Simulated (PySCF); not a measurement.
Run report: As, atomic calculation

System: As, configuration 1s2 2s2 2p6 3s2 3p6 3d10 4s1 4p4, multiplicity 2.
Method: unrestricted HF, aug-cc-pVDZ-DK, spin-free X2C-1e, Gaussian nucleus (PySCF).

The input:
```python
from pyscf import gto, scf, dft, mp, cc
import basis_set_exchange as bse
mol = gto.M(atom="As 0 0 0", charge=0, spin=1, symmetry="D2h",
            basis=gto.basis.parse(bse.get_basis("aug-cc-pVDZ-DK", elements=["As"], fmt="nwchem")),
            nucmod="G")
mf = scf.UHF(mol).sfx2c1e()
mf.irrep_nelec = {'Ag': (5, 6), 'B1g': (1, 1), 'B2g': (1, 1), 'B3g': (1, 1), 'B1u': (3, 2), 'B2u': (3, 3), 'B3u': (3, 2)}
mf.kernel()
```

The script is an equivalent of what the driver set up; the driver started from orbitals of its own, so the log can be shorter than this script's would be, and it computed the properties (radii, ⟨L²⟩, response) afterwards. It held the occupations shell by shell, which the script's counts by irreducible representation don't always enforce.

Hardware: 1 CPU thread, shared host.

The program's output (extracts):
```
damping factor = 0
level_shift factor = 0
DIIS = <class 'pyscf.scf.diis.CDIIS'>
diis_start_cycle = 1
diis_space = 10
diis_damp = 0
SCF conv_tol = 1e-09
SCF conv_tol_grad = None
number electrons alpha = 17  beta = 16
cycle= 1 E= -2258.42075767869  delta_E= -0.00194  |g|= 0.0135  |ddm|= 0.0586
cycle= 2 E= -2258.42093853892  delta_E= -0.000181  |g|= 0.00437  |ddm|= 0.0195
cycle= 3 E= -2258.42096101256  delta_E= -2.25e-05  |g|= 0.000508  |ddm|= 0.0115
cycle= 4 E= -2258.42096170154  delta_E= -6.89e-07  |g|= 0.000119  |ddm|= 0.00408
cycle= 5 E= -2258.42096174066  delta_E= -3.91e-08  |g|= 4.12e-05  |ddm|= 0.00099
cycle= 6 E= -2258.42096174472  delta_E= -4.07e-09  |g|= 6.43e-06  |ddm|= 0.000436
cycle= 7 E= -2258.42096174481  delta_E= -8.91e-11  |g|= 1.38e-06  |ddm|= 6.33e-05
converged SCF energy = -2258.42096174481  <S^2> = 1.7624035  2S+1 = 2.8371842
```

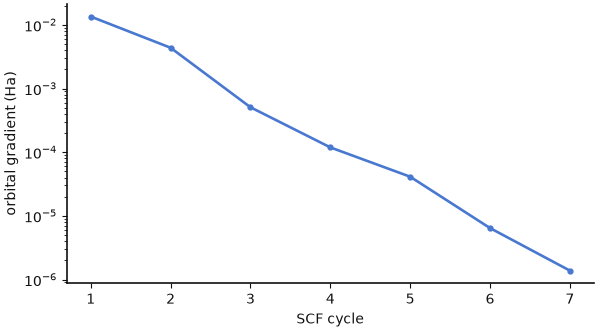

Fig. 1: Convergence: orbital gradient against the SCF cycle. The residual falls at every step. It goes from 0.013 to 1.4×10⁻⁶ in 7 steps.

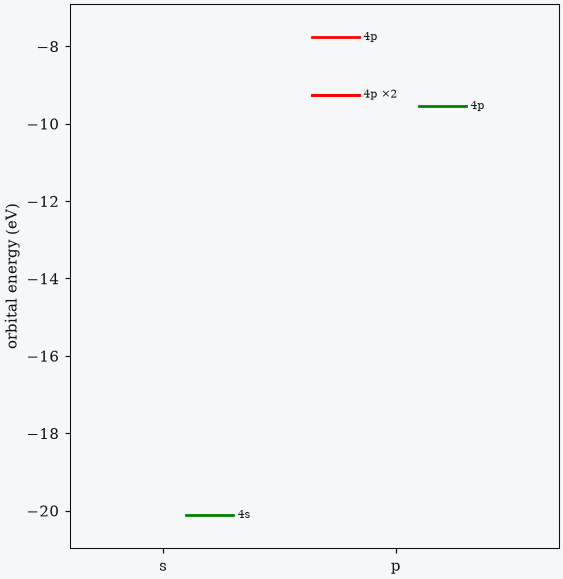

Fig. 2: Orbital energies of the mean field, from the top down to −20.1 eV, by angular momentum, α spin at the left of each column and β at the right; ×n counts the orbitals under one label. Empty levels that the record names by l alone aren't drawn. The highest filled orbital is 4p α at −7.76 eV, the lowest empty one s α at −12.0 eV.

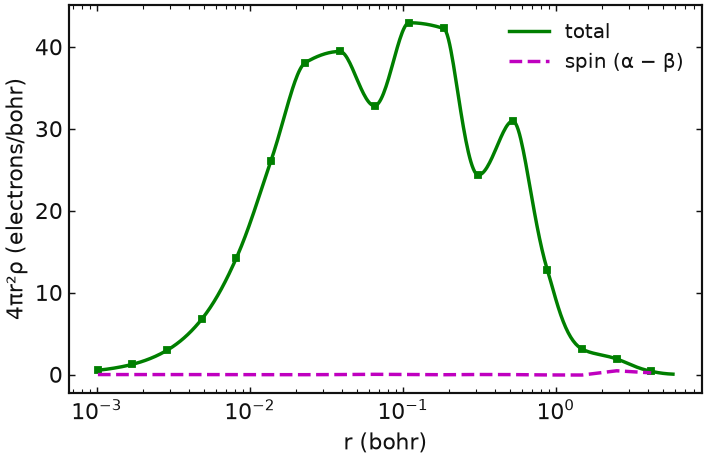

Fig. 3: Spherically averaged radial density 4πr²ρ of the mean field and its spin part; markers are the stored points, which are sparse, and the line is a monotone interpolation between them. The largest stored value is 43.0 electrons/bohr at r = 0.11 bohr. Root-mean-square radii of the shells: 2s 0.219, 3s 0.639, 3p 0.666, 3d 0.749, 4s 2.07, 4p 2.79 bohr.

Results in brief:

- outcome: converged
- total energy: −2258.4210 hartree
- ⟨S²⟩: 1.762
- ⟨L²⟩: 2.03
- SCF iterations: 7
- CPU time: 1 s (integrals apart)

Notes:

The driver held the occupations shell by shell, and empty s levels lie below the filled 4p. This is not the ground configuration of the species. ⟨S²⟩ is 1.76 where a pure state of this multiplicity has 0.75, so the determinant is spin-contaminated.
